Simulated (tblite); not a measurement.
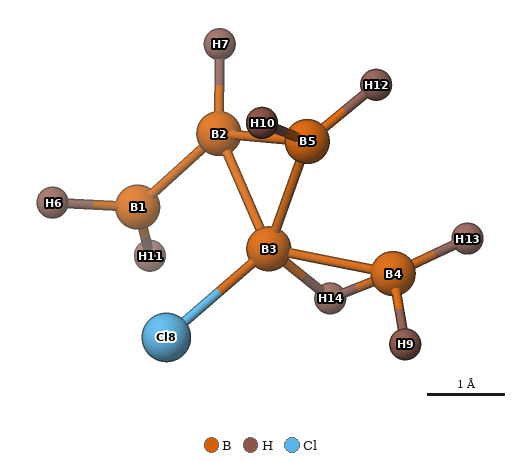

*The input geometry (ball-and-stick view, seen at a tilt; atoms are numbered from 1 in the order of the input).*

**Saddle-point search, with input and output: B₅H₈Cl**

- system: B₅H₈Cl (nido-B5H9 (Cl for H, site b on B))
- method: GFN2-xTB saddle search (eigenvector following) and harmonic vibrations, gas phase (tblite 0.8.0)

The input:
```
{"job": {"xc": "GFN2-xTB", "basis": "xTB", "kind": "saddle"}, "charge": 0, "multiplicity": 1}
B     -1.417695     1.131455     1.145268
B      0.168321     0.929590     0.885453
B     -0.302225    -0.396300    -0.207091
B      0.464404    -0.831749    -1.645208
B      1.309701    -0.387313     0.208460
H     -1.799315     0.793894     2.202274
H      0.989809     1.577126     1.400897
Cl    -1.649683    -1.415179     0.494719
H      0.162932    -1.893371    -2.045525
H      1.590103    -1.158396     1.056737
H     -2.206610     1.688967     0.481220
H      2.251806     0.145275    -0.245199
H      1.112113    -0.170693    -2.362190
H     -0.673661    -0.013305    -1.369814
```

The first line tells a small driver script what to run in tblite; the rest is the geometry in Å.

Run on 1 CPU thread, shared host.

Launched with:
```bash
OMP_NUM_THREADS=1 python <driver script> task.json out
```

Log:
```
step      E/eV     max force
  0    -400.84919   0.0283
  1    -400.84907   0.0037
lowest wavenumbers (cm-1): -157.3 113.9 142.2 180.0 197.0 252.7
```

Trajectory as extended XYZ (Å, eV, eV/Å), 2 frames, from step=0 to step=1:
```
14
Properties=species:S:1:pos:R:3:forces:R:3 step=0 energy=-400.84919
B    -1.4177    1.1315    1.1453   -0.0280  -0.0030  -0.0030
B     0.1683    0.9296    0.8855    0.0260   0.0080   0.0060
B    -0.3022   -0.3963   -0.2071    0.0060   0.0010  -0.0030
B     0.4644   -0.8317   -1.6452   -0.0030  -0.0030  -0.0060
B     1.3097   -0.3873    0.2085    0.0060  -0.0040   0.0000
H    -1.7993    0.7939    2.2023   -0.0090   0.0080   0.0160
H     0.9898    1.5771    1.4009   -0.0120  -0.0020  -0.0080
Cl   -1.6497   -1.4152    0.4947   -0.0080   0.0240   0.0080
H     0.1629   -1.8934   -2.0455    0.0020   0.0010  -0.0120
H     1.5901   -1.1584    1.0567    0.0050  -0.0020   0.0030
H    -2.2066    1.6890    0.4812    0.0010  -0.0190   0.0060
H     2.2518    0.1453   -0.2452    0.0020  -0.0070  -0.0040
H     1.1121   -0.1707   -2.3622    0.0060   0.0000   0.0000
H    -0.6737   -0.0133   -1.3698    0.0060  -0.0030  -0.0040
14
Properties=species:S:1:pos:R:3:forces:R:3 step=1 energy=-400.84907
B    -1.4188    1.1472    1.1459   -0.0020  -0.0020  -0.0010
B     0.1639    0.9295    0.8853    0.0000   0.0010   0.0010
B    -0.2993   -0.4104   -0.1967    0.0010   0.0000  -0.0010
B     0.4568   -0.8223   -1.6494    0.0020  -0.0030  -0.0010
B     1.3125   -0.3963    0.2121    0.0000  -0.0010  -0.0010
H    -1.8108    0.8125    2.2006    0.0010   0.0010   0.0000
H     0.9940    1.5742    1.3893   -0.0020  -0.0010  -0.0010
Cl   -1.6379   -1.4375    0.5063    0.0010   0.0020  -0.0010
H     0.1689   -1.8827   -2.0631    0.0010   0.0030   0.0010
H     1.5936   -1.1654    1.0619    0.0000   0.0000   0.0000
H    -2.2060    1.6935    0.4715    0.0010  -0.0010   0.0010
H     2.2544    0.1345   -0.2435    0.0000   0.0000   0.0000
H     1.1042   -0.1482   -2.3553   -0.0020  -0.0020   0.0020
H    -0.6755   -0.0286   -1.3649   -0.0020   0.0020   0.0000
```

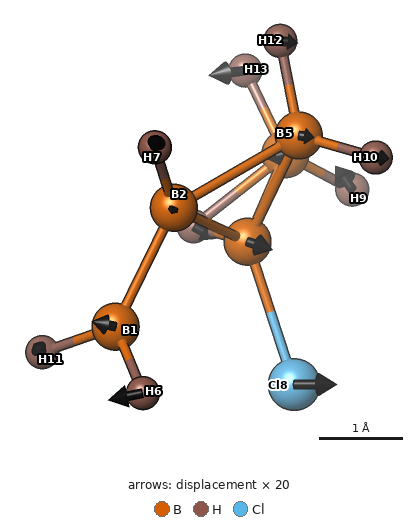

*The starting structure with the displacements as black arrows, magnified 20 times (ball-and-stick view, seen at a tilt). The two geometries are laid on each other by the best rigid fit.*

The atom that moves furthest after the best rigid fit is Cl8 (0.028 Å). Largest moves by element: Cl 0.028 Å, H 0.025 Å, B 0.018 Å. Among the contacts that change: B4–H14 1.429 → 1.412 Å, B2–B5 1.870 → 1.879 Å, B3–H14 1.279 → 1.285 Å. Over 1 geometry step the energy rises by 0.01 kJ/mol. The largest force component goes from 0.028 to 0.003 eV/Å. (Atoms are counted from 1 in the order of the input.)

Key numbers:

```json
{"quantity": "outcome", "value": "converged"}
{"quantity": "total energy", "value": "−400.8491 eV"}
{"quantity": "point group", "value": "C1"}
{"quantity": "wall time", "value": "2.6 s"}
{"quantity": "peak memory", "value": "0.19 GiB"}
```

Hardware: one thread of Arm Neoverse V1. The machine was shared with other jobs.
